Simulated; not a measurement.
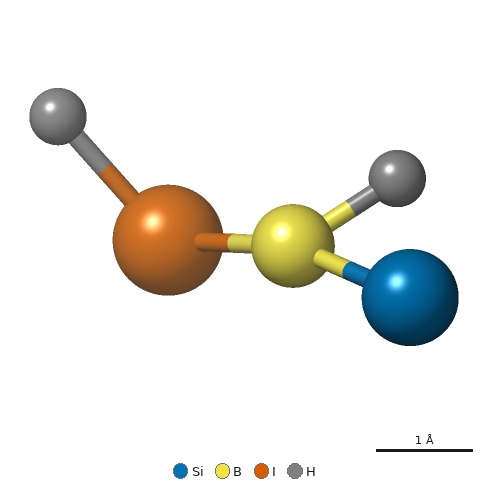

Figure made from data computed with an electronic-structure code.

The picture shows a molecular structure as a ball-and-stick model.

What is the molecular formula?

Answer. BH2ISi, 5 atoms: 1 boron, 2 hydrogen, 1 iodine and 1 silicon.

How many bonds of each kind are drawn?

Answer. 1 B–Si, 1 I–H, 1 B–I, 1 B–H. Sticks follow a distance rule.

Run time: the run behind this (5 atoms in its input) took 16 s of wall time on 2 threads of Intel Xeon Platinum 8488C. The host was shared with other jobs. The program was a development build.
